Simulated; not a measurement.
# Sr on the B site in BN: how the atoms around it move

Sr on the B site in BN, a crystal with space group P6₃mc: charge state −1, in a supercell of 128 atoms. The atoms were relaxed with r²SCAN.

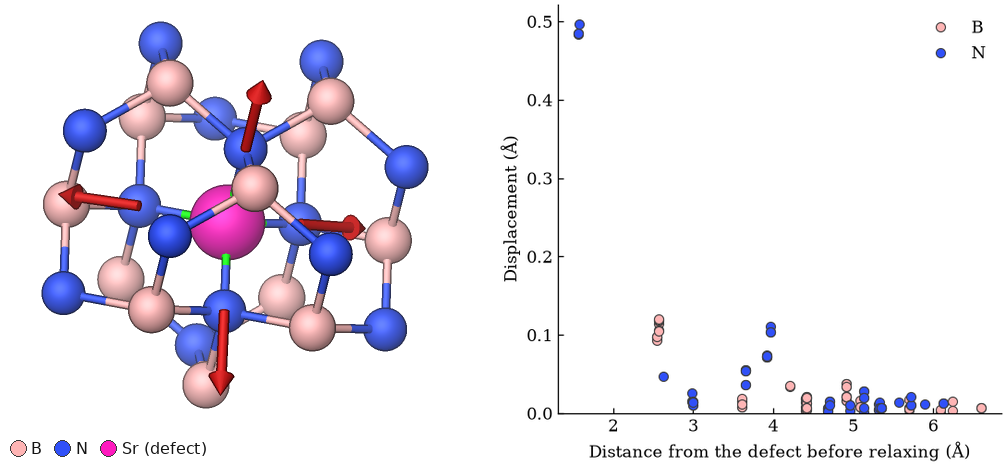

Left: the surroundings of the defect before relaxing, with arrows 3 times as long as the displacements. Right: how far each other atom moves.

The nearest neighbours of the Sr atom are four N. Their distance from it grows from 1.56 to 2.05 Å on average. The largest displacement of another atom is 0.50 Å; beyond 4.9 Å, half the shortest distance between a defect and its periodic image, no atom moves by more than 0.04 Å.

The run (relaxation of atoms, r2SCAN, SrB63N64, 128 atoms, charge -1, k-mesh 1×1×1, cutoff 500 eV) took 3.9 min on 4 threads of Arm Neoverse V1, shared host.
